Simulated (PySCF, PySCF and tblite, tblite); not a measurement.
# 2-acetyl-1-fluorobenzene (C8H7FO): conformers and averaged spectra

Aim: find the conformers of 2-acetyl-1-fluorobenzene (C8H7FO) (`CC(=O)c1ccccc1F`), weigh them, and average their properties.

Computed with tblite 0.8.0 (tight binding) and PySCF 2.14.0 (DFT, with response routines of our own); each step states its level. Atoms count from 0 throughout.

## Step 1: The molecule as given

17 atoms, charge 0, multiplicity 1; geometry from: MMFF94s geometry.

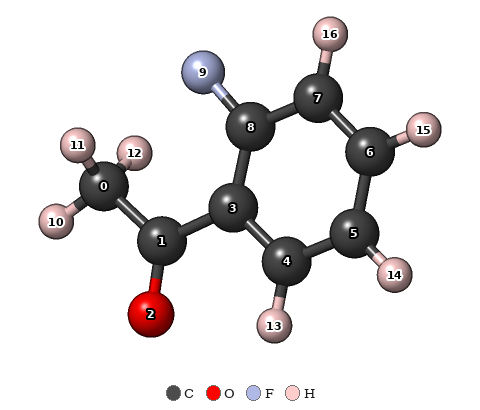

The starting geometry (carbon dark grey, oxygen red, fluorine light blue, hydrogen pink), atoms numbered.

## Step 2: GFN2-xTB relaxation, conformer 1

The job: settings as JSON, then the geometry in Å.

```
{"job": {"xc": "GFN2-xTB", "basis": "xTB", "kind": "relax"}, "charge": 0, "multiplicity": 1}
C      2.653800     0.647400    -0.096500
C      1.685300    -0.485100    -0.339600
O      2.111000    -1.592700    -0.696800
C      0.228500    -0.284400    -0.121600
C     -0.630800    -1.380400    -0.334600
C     -2.013600    -1.248400    -0.156500
C     -2.542400    -0.027500     0.260800
C     -1.692000     1.058500     0.498600
C     -0.317200     0.916700     0.306800
F      0.438000     1.993800     0.545800
H      3.661800     0.310000    -0.307900
H      2.417400     1.475800    -0.770200
H      2.602400     0.970500     0.959100
H     -0.223300    -2.337400    -0.672000
H     -2.666100    -2.089200    -0.332800
H     -3.618400     0.073400     0.423500
H     -2.101500     2.010900     0.824000
```

The run is started by

```console
OMP_NUM_THREADS=1 python ens_run.py task.json out
```

The driver reads the study from task.json and runs its stages one after another.

The log of the run:

```text
step      E/eV     max force
  0    -801.94827    2.059
  1    -801.98554    2.174
  2    -802.02267    0.332
  3    -802.03115    0.222
  4    -802.03973    0.192
  5    -802.04157    0.100
  6    -802.04356    0.141
  7    -802.04499    0.136
  8    -802.04641    0.081
  9    -802.04721    0.074
 10    -802.04788    0.066
 11    -802.04858    0.066
 12    -802.04921    0.053
 13    -802.04954    0.041
 14    -802.04967    0.032
 15    -802.04967    0.032
 16    -802.04972    0.029
 17    -802.04980    0.037
 18    -802.04982    0.019
 19    -802.04985    0.025
 20    -802.04989    0.018
 21    -802.04990    0.009
 22    -802.04992    0.011
 23    -802.04993    0.013
 24    -802.04995    0.012
 25    -802.04997    0.011
 26    -802.04998    0.010
 27    -802.05000    0.009
 28    -802.05001    0.009
 29    -802.05002    0.006
 30    -802.05002    0.004
```

Relaxing gained 0.102 eV and moved the atoms by 0.03 Å on average (rms).

GFN2-xTB relaxation, conformer 2:

The job: settings as JSON, then the geometry in Å.

```
{"job": {"xc": "GFN2-xTB", "basis": "xTB", "kind": "relax"}, "charge": 0, "multiplicity": 1}
C      2.682800     0.313600     0.023300
C      1.605400    -0.612400    -0.502600
O      1.906300    -1.606600    -1.161400
C      0.193100    -0.283800    -0.210700
C     -0.244300     1.038200    -0.156800
C     -1.590900     1.325800     0.096400
C     -2.492600     0.293400     0.319300
C     -2.053600    -1.029800     0.288200
C     -0.716500    -1.323600     0.021700
F     -0.342000    -2.605700     0.027700
H      2.888600     1.077800    -0.728800
H      2.359700     0.784600     0.962500
H      3.576200    -0.257300     0.243100
H      0.445600     1.861400    -0.357900
H     -1.930300     2.368100     0.125300
H     -3.540800     0.515500     0.538300
H     -2.753500    -1.847300     0.462600
```

The log of the run:

```text
step      E/eV     max force
  0    -801.84872    1.969
  1    -801.88044    2.094
  2    -801.91472    0.381
  3    -801.92365    0.254
  4    -801.93061    0.165
  5    -801.93168    0.092
  6    -801.93241    0.076
  7    -801.93281    0.068
  8    -801.93314    0.036
  9    -801.93314    0.036
 10    -801.93324    0.034
 11    -801.93341    0.033
 12    -801.93353    0.036
 13    -801.93384    0.058
 14    -801.93426    0.075
 15    -801.93455    0.055
 16    -801.93488    0.051
 17    -801.93520    0.056
 18    -801.93547    0.044
 19    -801.93565    0.041
 20    -801.93577    0.028
 21    -801.93587    0.035
 22    -801.93598    0.029
 23    -801.93609    0.034
 24    -801.93620    0.032
 25    -801.93629    0.027
 26    -801.93636    0.024
 27    -801.93643    0.020
 28    -801.93653    0.028
 29    -801.93665    0.033
 30    -801.93681    0.042
 31    -801.93699    0.042
 32    -801.93718    0.037
 33    -801.93737    0.040
 34    -801.93756    0.048
 35    -801.93773    0.042
 36    -801.93790    0.031
 37    -801.93807    0.034
 38    -801.93826    0.037
 39    -801.93845    0.037
 40    -801.93863    0.034
 41    -801.93880    0.032
 42    -801.93895    0.030
 43    -801.93906    0.023
 44    -801.93913    0.018
 45    -801.93918    0.020
 46    -801.93923    0.026
 47    -801.93930    0.024
 48    -801.93935    0.014
 49    -801.93939    0.014
 50    -801.93941    0.014
 51    -801.93946    0.015
 52    -801.93949    0.011
 53    -801.93952    0.010
 54    -801.93954    0.011
 55    -801.93956    0.011
 56    -801.93958    0.011
 57    -801.93960    0.011
 58    -801.93961    0.011
 59    -801.93964    0.013
 60    -801.93966    0.011
 61    -801.93968    0.010
 62    -801.93969    0.009
 63    -801.93971    0.013
 64    -801.93973    0.012
 65    -801.93976    0.012
 66    -801.93977    0.013
 67    -801.93979    0.013
 68    -801.93981    0.011
 69    -801.93982    0.008
 70    -801.93983    0.009
 71    -801.93984    0.007
 72    -801.93984    0.006
 73    -801.93985    0.005
 74    -801.93985    0.006
 75    -801.93985    0.006
 76    -801.93986    0.006
 77    -801.93986    0.005
 78    -801.93986    0.004
```

Gain 0.091 eV; displacement 0.10 Å root mean square.

## Step 3: DFT optimisation, start 1: PBE0-D3(BJ)/def2-SVP

The job: settings as JSON, then the geometry in Å.

```
{"job": {"kind": "geom", "xc": "PBE0", "basis": "def2-SVP", "d3": "d3bj", "grid": 1, "maxiter": 40}, "charge": 0, "multiplicity": 1}
C      2.647769     0.619348    -0.104217
C      1.693498    -0.516594    -0.338292
O      2.075390    -1.605779    -0.703153
C      0.237798    -0.272368    -0.108276
C     -0.537497    -1.375480     0.262140
C     -1.891596    -1.266890     0.501032
C     -2.517242    -0.036136     0.374941
C     -1.780287     1.075315     0.009520
C     -0.422450     0.949999    -0.226843
F      0.236607     2.072848    -0.579096
H      3.660503     0.283831    -0.313400
H      2.401381     1.459086    -0.750764
H      2.582776     0.960684     0.926852
H     -0.030625    -2.324502     0.355401
H     -2.461421    -2.137858     0.785577
H     -3.576008     0.060901     0.559875
H     -2.239709     2.045691    -0.096493
```

The log of the run:

```text
step      E/eV     max force
  0    -13149.90877   0.6857
  1    -13149.96595   0.5133
  2    -13149.97293   0.4826
  3    -13149.98163   0.6979
  4    -13149.97640   0.4503
  5    -13149.99085   0.6066
  6    -13149.99817   0.3413
  7    -13150.00425   0.2125
  8    -13150.00267   0.5613
  9    -13150.00722   0.0967
 10    -13150.00765   0.2213
 11    -13150.00719   0.1694
 12    -13150.00815   0.0394
 13    -13150.00819   0.0294
 14    -13150.00822   0.0071
```

Wall time 3.1 min (1 thread of Arm Neoverse V2, shared host); peak memory 0.71 GiB.

Relaxing gained 0.099 eV and moved the atoms by 0.29 Å on average (rms).

## Step 4: DFT optimisation, start 2: PBE0-D3(BJ)/def2-SVP

The job: settings as JSON, then the geometry in Å.

```
{"job": {"kind": "geom", "xc": "PBE0", "basis": "def2-SVP", "d3": "d3bj", "grid": 1, "maxiter": 40}, "charge": 0, "multiplicity": 1}
C      2.653200     0.307384     0.051469
C      1.625349    -0.645925    -0.509740
O      1.925290    -1.611948    -1.164301
C      0.205164    -0.298719    -0.204840
C     -0.241821     1.021164    -0.178313
C     -1.568581     1.319957     0.067795
C     -2.479741     0.303981     0.309952
C     -2.062258    -1.014154     0.302243
C     -0.734586    -1.301028     0.037003
F     -0.352069    -2.585781     0.062021
H      2.713555     1.183532    -0.592174
H      2.383904     0.629335     1.053765
H      3.625965    -0.177278     0.059131
H      0.455382     1.820546    -0.374857
H     -1.894084     2.348954     0.071721
H     -3.514871     0.537635     0.506178
H     -2.746795    -1.825624     0.493035
```

The log of the run:

```text
step      E/eV     max force
  0    -13149.76689   0.8712
  1    -13149.81920   0.3401
  2    -13149.82592   0.8007
  3    -13149.81474   0.8770
  4    -13149.83235   0.5375
  5    -13149.83071   0.4577
  6    -13149.83549   0.2813
  7    -13149.83773   0.1747
  8    -13149.84003   0.1041
  9    -13149.84186   0.2746
 10    -13149.84238   0.1635
 11    -13149.84420   0.1163
 12    -13149.84379   0.0897
 13    -13149.84435   0.0275
 14    -13149.84491   0.0848
 15    -13149.84497   0.0151
```

Wall time 3.3 min (1 thread of Arm Neoverse V2, shared host); peak memory 0.71 GiB.

The energy fell by 0.078 eV, and the atoms moved 0.28 Å (root mean square).

## Step 5: Shieldings, conformer 1: wB97X-D/pcSseg-1 in chloroform

The job: settings as JSON, then the geometry in Å.

```
{"job": {"xc": "wB97X-D", "basis": "pcSseg-1", "solvent": "chloroform", "kind": "nmr", "pop": true}, "charge": 0, "multiplicity": 1}
C      2.655574     0.650859    -0.298316
C      1.722483    -0.516617    -0.129860
O      2.144512    -1.652071    -0.109802
C      0.245075    -0.281501     0.020067
C     -0.566615    -1.411369     0.204709
C     -1.941849    -1.304578     0.355070
C     -2.543751    -0.044436     0.321929
C     -1.768183     1.095124     0.138717
C     -0.392101     0.963926    -0.009009
F      0.313717     2.082404    -0.184019
H      3.679899     0.266641    -0.373431
H      2.399430     1.228188    -1.198869
H      2.570316     1.345755     0.549961
H     -0.059032    -2.378215     0.223885
H     -2.549333    -2.200388     0.498073
H     -3.625492     0.053944     0.439001
H     -2.205762     2.094428     0.106696
```

The log of the run:

```text
coarse grid: 15200 points
cycle   1  E = -483.6609196773  dE =  2.114e+00  |g| = 9.507e-01  |ddm| = 4.051e+00
cycle   2  E = -483.5056687307  dE =  1.553e-01  |g| = 1.383e+00  |ddm| = 2.576e+00
cycle   3  E = -483.8395084378  dE = -3.338e-01  |g| = 9.257e-02  |ddm| = 1.705e+00
cycle   4  E = -483.8410192069  dE = -1.511e-03  |g| = 5.598e-02  |ddm| = 1.119e-01
cycle   5  E = -483.8416001508  dE = -5.809e-04  |g| = 1.233e-02  |ddm| = 5.935e-02
cycle   6  E = -483.8416358923  dE = -3.574e-05  |g| = 4.750e-03  |ddm| = 1.920e-02
cycle   7  E = -483.8416425593  dE = -6.667e-06  |g| = 1.122e-03  |ddm| = 8.979e-03
final grid: 150080 points
cycle   8  E = -483.9213272803  dE = -1.908e-04  |g| = 6.358e-03  |ddm| = 7.191e-02
cycle   9  E = -483.9213291969  dE = -1.917e-06  |g| = 6.542e-03  |ddm| = 1.443e-02
cycle  10  E = -483.9213352097  dE = -6.013e-06  |g| = 6.379e-04  |ddm| = 5.208e-03
cycle  11  E = -483.9213353508  dE = -1.412e-07  |g| = 4.171e-04  |ddm| = 1.619e-03
cycle  12  E = -483.9213353909  dE = -4.005e-08  |g| = 1.008e-04  |ddm| = 6.647e-04
cycle  13  E = -483.9213353971  dE = -6.219e-09  |g| = 7.226e-05  |ddm| = 2.174e-04
cycle  14  E = -483.9213353992  dE = -2.114e-09  |g| = 1.736e-05  |ddm| = 1.898e-04
cycle  15  E = -483.9213353994  dE = -1.871e-10  |g| = 7.254e-06  |ddm| = 3.977e-05
converged SCF energy = -483.9213353994

GIAO shielding tensors (ppm)
atom      isotropic    diamagn.    paramagn.     s11        s22        s33       span
  0 C      149.579     251.131    -101.552    131.593    133.742    183.400     51.807
  1 C      -16.717     244.539    -261.257   -109.757    -41.786    101.392    211.149
  2 O     -272.262     403.157    -675.418   -807.203   -354.494    344.913   1152.116
  3 C       56.838     267.759    -210.921     -9.522     24.248    155.788    165.310
  4 C       45.359     251.093    -205.734    -60.858     17.374    179.560    240.418
  5 C       54.176     255.059    -200.883    -54.191     38.612    178.107    232.298
  6 C       40.440     255.413    -214.973    -71.951     20.822    172.448    244.399
  7 C       61.380     257.346    -195.966    -27.521     47.020    164.640    192.161
  8 C       12.018     247.812    -235.794    -68.234     20.359     83.931    152.165
  9 F      293.377     478.362    -184.986    224.131    258.487    397.512    173.380
 10 H       28.961      26.879       2.082     24.838     27.844     34.202      9.364
 11 H       28.437      29.484      -1.047     24.454     29.391     31.464      7.010
 12 H       28.463      29.492      -1.029     24.543     29.396     31.448      6.905
 13 H       22.866      32.877     -10.011     18.285     23.330     26.984      8.700
 14 H       23.804      29.613      -5.809     20.243     24.758     26.410      6.167
 15 H       23.473      28.820      -5.347     20.263     23.868     26.289      6.026
 16 H       23.878      29.924      -6.046     20.247     24.131     27.255      7.008
```

Wall time 36 s (1 thread of Arm Neoverse V2, shared host); peak memory 1.1 GiB.

Key values: HOMO -9.30 eV, LUMO -0.06 eV; dipole 3.50 D.

## Step 6: Single-point energy, conformer 1: B3LYP/def2-SVPD in chloroform

Changed since step 5:

```diff
@@ -1,2 +1,2 @@
-{"job": {"xc": "wB97X-D", "basis": "pcSseg-1", "solvent": "chloroform", "kind": "nmr", "pop": true}, "charge": 0, "multiplicity": 1}
+{"job": {"xc": "B3LYP", "basis": "def2-SVPD", "solvent": "chloroform", "kind": "sp"}, "charge": 0, "multiplicity": 1}
 C      2.655574     0.650859    -0.298316
```

The log of the run:

```text
coarse grid: 15200 points
cycle   1  E = -483.5506564377  dE =  1.590e+00  |g| = 9.059e-01  |ddm| = 1.551e+01
cycle   2  E = -483.0315116120  dE =  5.191e-01  |g| = 1.835e+00  |ddm| = 5.492e+00
cycle   3  E = -483.7059260184  dE = -6.744e-01  |g| = 2.275e-01  |ddm| = 4.067e+00
cycle   4  E = -483.7167109198  dE = -1.078e-02  |g| = 7.372e-02  |ddm| = 6.566e-01
cycle   5  E = -483.7176447296  dE = -9.338e-04  |g| = 2.507e-02  |ddm| = 1.529e-01
cycle   6  E = -483.7177859357  dE = -1.412e-04  |g| = 5.937e-03  |ddm| = 7.745e-02
cycle   7  E = -483.7177931022  dE = -7.167e-06  |g| = 1.854e-03  |ddm| = 1.923e-02
final grid: 150080 points
cycle   8  E = -483.8110275859  dE = -5.710e-05  |g| = 5.992e-03  |ddm| = 3.373e-01
cycle   9  E = -483.8110127212  dE =  1.486e-05  |g| = 1.045e-02  |ddm| = 3.690e-02
cycle  10  E = -483.8110354446  dE = -2.272e-05  |g| = 1.582e-03  |ddm| = 2.075e-02
cycle  11  E = -483.8110359367  dE = -4.920e-07  |g| = 3.042e-04  |ddm| = 3.093e-03
cycle  12  E = -483.8110359502  dE = -1.349e-08  |g| = 1.515e-04  |ddm| = 8.924e-04
cycle  13  E = -483.8110359548  dE = -4.646e-09  |g| = 2.615e-05  |ddm| = 3.969e-04
cycle  14  E = -483.8110359550  dE = -1.459e-10  |g| = 1.169e-05  |ddm| = 1.112e-04
converged SCF energy = -483.8110359550
```

Wall time 19 s (1 thread of Arm Neoverse V2, shared host); peak memory 1.1 GiB.

This run: HOMO -7.29 eV, LUMO -2.01 eV; dipole 3.69 D.

## Step 7: Shieldings, conformer 2: wB97X-D/pcSseg-1 in chloroform

The job: settings as JSON, then the geometry in Å.

```
{"job": {"xc": "wB97X-D", "basis": "pcSseg-1", "solvent": "chloroform", "kind": "nmr", "pop": false}, "charge": 0, "multiplicity": 1}
C      2.674427     0.398544    -0.128636
C      1.655166    -0.709383    -0.280042
O      2.004847    -1.833837    -0.553880
C      0.212213    -0.356749    -0.083575
C     -0.207282     0.979335     0.021384
C     -1.545185     1.320314     0.179760
C     -2.507293     0.313040     0.248691
C     -2.125973    -1.021380     0.158395
C     -0.783610    -1.346251    -0.009302
F     -0.473245    -2.628361    -0.081162
H      2.553754     1.156117    -0.919312
H      2.575873     0.910587     0.840579
H      3.673271    -0.045717    -0.212635
H      0.538552     1.773875    -0.031282
H     -1.837448     2.369715     0.249833
H     -3.562378     0.565834     0.375930
H     -2.852686    -1.833653     0.215344
```

The log of the run:

```text
coarse grid: 15200 points
cycle   1  E = -483.6600212659  dE =  2.119e+00  |g| = 9.494e-01  |ddm| = 4.106e+00
cycle   2  E = -483.5171354416  dE =  1.429e-01  |g| = 1.364e+00  |ddm| = 2.584e+00
cycle   3  E = -483.8388726728  dE = -3.217e-01  |g| = 9.472e-02  |ddm| = 1.679e+00
cycle   4  E = -483.8404441724  dE = -1.571e-03  |g| = 5.719e-02  |ddm| = 1.143e-01
cycle   5  E = -483.8410957404  dE = -6.516e-04  |g| = 1.217e-02  |ddm| = 6.268e-02
cycle   6  E = -483.8411312995  dE = -3.556e-05  |g| = 4.978e-03  |ddm| = 1.862e-02
cycle   7  E = -483.8411381869  dE = -6.887e-06  |g| = 1.185e-03  |ddm| = 9.382e-03
final grid: 150080 points
cycle   8  E = -483.9175340138  dE = -2.226e-04  |g| = 7.033e-03  |ddm| = 7.241e-02
cycle   9  E = -483.9175360246  dE = -2.011e-06  |g| = 6.997e-03  |ddm| = 1.645e-02
cycle  10  E = -483.9175427959  dE = -6.771e-06  |g| = 7.289e-04  |ddm| = 5.549e-03
cycle  11  E = -483.9175429355  dE = -1.396e-07  |g| = 3.315e-04  |ddm| = 1.905e-03
cycle  12  E = -483.9175429660  dE = -3.045e-08  |g| = 9.364e-05  |ddm| = 3.975e-04
cycle  13  E = -483.9175429707  dE = -4.719e-09  |g| = 5.898e-05  |ddm| = 2.943e-04
cycle  14  E = -483.9175429720  dE = -1.366e-09  |g| = 2.229e-05  |ddm| = 8.752e-05
cycle  15  E = -483.9175429723  dE = -2.508e-10  |g| = 7.069e-06  |ddm| = 5.518e-05
converged SCF energy = -483.9175429723

GIAO shielding tensors (ppm)
atom      isotropic    diamagn.    paramagn.     s11        s22        s33       span
  0 C      153.398     252.937     -99.540    135.847    138.809    185.536     49.688
  1 C      -18.221     242.757    -260.977   -106.382    -41.096     92.817    199.199
  2 O     -309.792     400.546    -710.337   -896.741   -376.104    343.470   1240.211
  3 C       56.078     269.286    -213.208    -10.511     22.804    155.941    166.452
  4 C       44.290     253.774    -209.483    -56.935     19.855    169.950    226.885
  5 C       54.955     254.014    -199.059    -54.313     41.115    178.064    232.377
  6 C       41.043     255.905    -214.862    -71.149     20.231    174.048    245.197
  7 C       60.268     258.445    -198.177    -29.213     46.005    164.013    193.226
  8 C       13.329     246.495    -233.166    -71.392     25.518     85.860    157.252
  9 F      298.498     476.744    -178.246    198.829    271.713    424.951    226.123
 10 H       28.357      29.570      -1.213     24.390     28.629     32.054      7.664
 11 H       28.570      30.069      -1.499     24.900     28.900     31.911      7.011
 12 H       29.143      27.179       1.964     25.354     27.987     34.087      8.734
 13 H       23.269      33.825     -10.556     19.348     22.440     28.020      8.671
 14 H       23.862      30.249      -6.386     20.495     24.569     26.523      6.029
 15 H       23.508      28.906      -5.398     20.342     23.986     26.195      5.852
 16 H       23.945      29.262      -5.317     20.356     24.307     27.172      6.816
```

Wall time 34 s (1 thread of Arm Neoverse V2, shared host); peak memory 1.5 GiB.

Key values: HOMO -9.22 eV, LUMO -0.04 eV; dipole 5.45 D.

## Step 8: Single-point energy, conformer 2: B3LYP/def2-SVPD in chloroform

Changed since step 7:

```diff
@@ -1,2 +1,2 @@
-{"job": {"xc": "wB97X-D", "basis": "pcSseg-1", "solvent": "chloroform", "kind": "nmr", "pop": false}, "charge": 0, "multiplicity": 1}
+{"job": {"xc": "B3LYP", "basis": "def2-SVPD", "solvent": "chloroform", "kind": "sp"}, "charge": 0, "multiplicity": 1}
 C      2.674427     0.398544    -0.128636
```

The log of the run:

```text
coarse grid: 15200 points
cycle   1  E = -483.5487397682  dE =  1.596e+00  |g| = 9.041e-01  |ddm| = 1.669e+01
cycle   2  E = -483.0669550732  dE =  4.818e-01  |g| = 1.790e+00  |ddm| = 5.216e+00
cycle   3  E = -483.7041576459  dE = -6.372e-01  |g| = 2.237e-01  |ddm| = 3.906e+00
cycle   4  E = -483.7143944214  dE = -1.024e-02  |g| = 7.703e-02  |ddm| = 7.146e-01
cycle   5  E = -483.7154661291  dE = -1.072e-03  |g| = 2.868e-02  |ddm| = 1.977e-01
cycle   6  E = -483.7156772942  dE = -2.112e-04  |g| = 5.652e-03  |ddm| = 8.915e-02
cycle   7  E = -483.7156841925  dE = -6.898e-06  |g| = 2.054e-03  |ddm| = 2.090e-02
final grid: 150080 points
cycle   8  E = -483.8078681167  dE = -5.948e-05  |g| = 6.307e-03  |ddm| = 4.422e-01
cycle   9  E = -483.8078508022  dE =  1.731e-05  |g| = 1.121e-02  |ddm| = 4.464e-02
cycle  10  E = -483.8078768231  dE = -2.602e-05  |g| = 1.635e-03  |ddm| = 2.125e-02
cycle  11  E = -483.8078773582  dE = -5.351e-07  |g| = 2.815e-04  |ddm| = 3.285e-03
cycle  12  E = -483.8078773700  dE = -1.180e-08  |g| = 1.605e-04  |ddm| = 9.972e-04
cycle  13  E = -483.8078773756  dE = -5.612e-09  |g| = 2.968e-05  |ddm| = 4.867e-04
cycle  14  E = -483.8078773758  dE = -2.028e-10  |g| = 1.120e-05  |ddm| = 1.346e-04
converged SCF energy = -483.8078773758
```

Wall time 19 s (1 thread of Arm Neoverse V2, shared host); peak memory 1 GiB.

In short: HOMO -7.21 eV, LUMO -1.98 eV; dipole 5.64 D.

(Part 1 of 2 ends here.)
